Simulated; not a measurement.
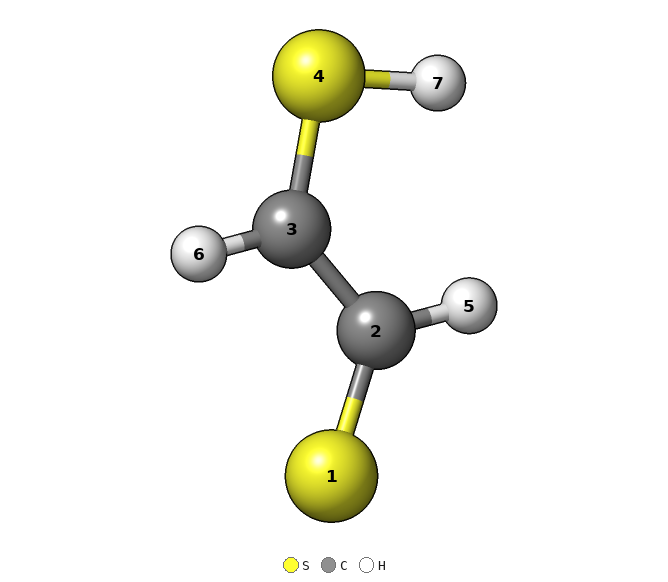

Charge +1, singlet. The geometry was computed by an optimisation with PBE0-D4/def2-TZVP. No frequency run is at hand to confirm it as a minimum.

Question: How are the neighbours of atom 3 arranged?

Answer: C3 has 3 neighbours (C2 at 1.43, S4 at 1.64, H6 at 1.09 Å); the arrangement is trigonal planar.

Question: What is the geometry at C2?

Answer: C2 has 3 neighbours (S1 at 1.62, C3 at 1.43, H5 at 1.09 Å); the arrangement is trigonal planar.

Question: How are the neighbours of atom 4 arranged?

Answer: S4 has 2 neighbours (C3 at 1.64, H7 at 1.35 Å); the arrangement is bent.

Question: What is the dihedral angle S1–C2–C3–S4?

Answer: 180° in size, that is anti.

Cost: the PBE0-D4/def2-TZVP run behind this (7 atoms in its input) took 28 s of wall time on 2 threads of Arm Neoverse V2. The host was shared, and the program was a development build.
